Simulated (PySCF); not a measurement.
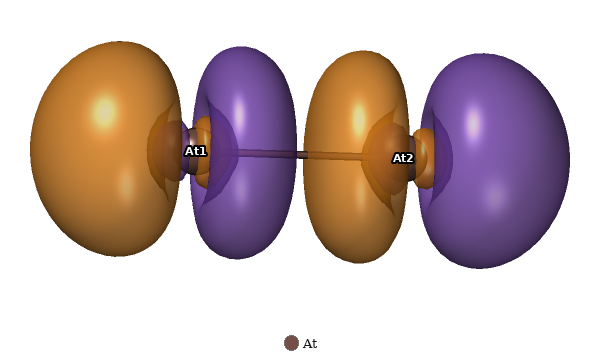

Figure. At$_{2}$ (charge +1, doublet). The LUMO (α) at ±0.08 Å⁻³ᐟ² (orange and purple are the two phases), seen from one side.

Core potentials replace the inner electrons of At.

The calculation used UKS r2SCAN, At def2-SVP with ECP60; non-relativistic Hamiltonian with scalar-relativistic core potentials where named; density fitting (PySCF).

> What is the character of this orbital?

Its weight (Hirshfeld) is mainly on At1 (about 50 %) and At2 (about 50 %); it is of σ type; it is ungerade (odd under inversion). Its energy is −10.31 eV.

Cost: the PySCF run behind this (2 atoms in its input) needed 4.7 s on 2 threads of Arm Neoverse V1. The host was shared with other jobs.
